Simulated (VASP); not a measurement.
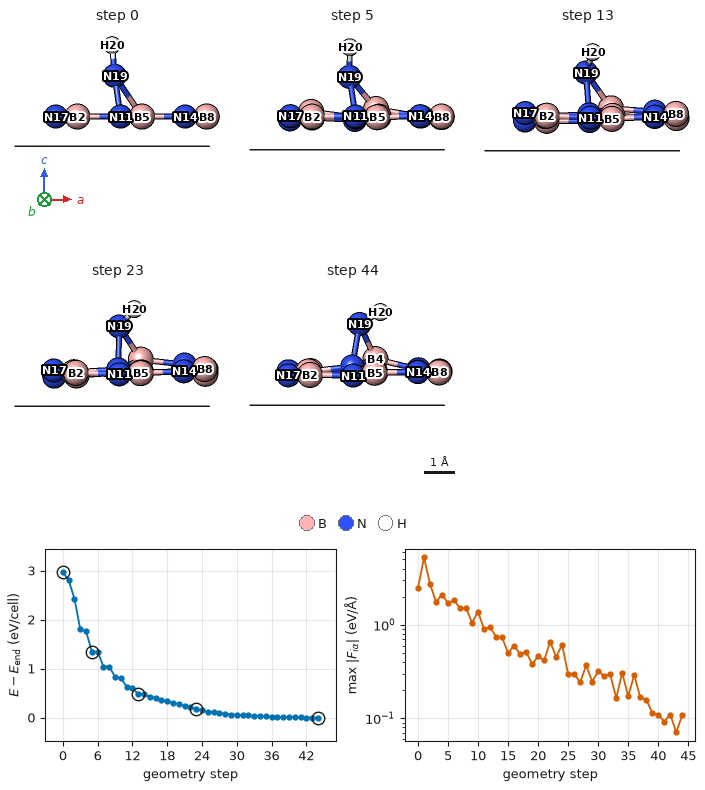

Frames of a relaxation of a slab of composition B₉HN₁₀, marked on the history of the run. Style: ball-and-stick. Shown: the cell of the calculation, outlined in the plane, without the vacuum (origin shifted), along the b axis.

The run lets the atoms move in a fixed cell.

All numbers below come from Kohn-Sham DFT of a periodic cell, PBEsol, VASP PAW PBE potentials, recommended in VASP 6.6.1.

Input file:
```
SYSTEM = B9HN10
PREC = Accurate
ENCUT = 520
EDIFF = 1E-6
ISMEAR = -1
SIGMA = 0.05
LREAL = Auto
LASPH = .TRUE.
NELM = 100
ALGO = Fast
ISIF = 2
LWAVE = .FALSE.
LCHARG = .FALSE.
GGA = PS
IBRION = 2
NSW = 45
EDIFFG = -0.08
```

Run as
```bash
cat potpaw_PBE.64/B/POTCAR potpaw_PBE.64/N/POTCAR potpaw_PBE.64/H/POTCAR > POTCAR
mpirun -np 1 vasp_std > vasp.out
```

### Describe the path.

The relaxation stopped without meeting its thresholds, so the last structure isn't shown to be converged. After 44 geometry steps the energy has fallen by 2.971 eV per cell of the calculation. The largest force component goes from 2.5 to 0.11 eV/Å. The atom that moves furthest relative to the layer's centre is the H atom (1.32 Å at 72° to the normal (−c side)). Largest moves by element: H 1.32 Å, B 0.42 Å, N 0.42 Å. The cell stays as it was. Among the contacts that change: B–N 1.901 → 2.400 Å, B–N 1.854 → 1.516 Å, B–N 1.449 → 1.578 Å, N–N 1.444 → 1.554 Å. Among the angles between lasting bonds that change: N–N–H 166.0° → 103.9°, B–N–H 138.8° → 112.8°, B–N–N 82.2° → 104.5°. From step 0 to 5: a B atom moves most (0.26 Å), energy −1.622 eV per cell of the calculation. From step 5 to 13: the H atom moves most (0.45 Å), energy −0.866 eV per cell of the calculation. From step 13 to 23: the H atom moves most (0.40 Å), energy −0.310 eV per cell of the calculation. From step 23 to 44: the H atom moves most (0.38 Å), energy −0.174 eV per cell of the calculation.

The PBEsol relaxation behind this (20 atoms in its input) lasted 73 min of wall time on one MPI rank of Intel Xeon Platinum 8488C (Sapphire Rapids). The host was shared, so the time is rough.
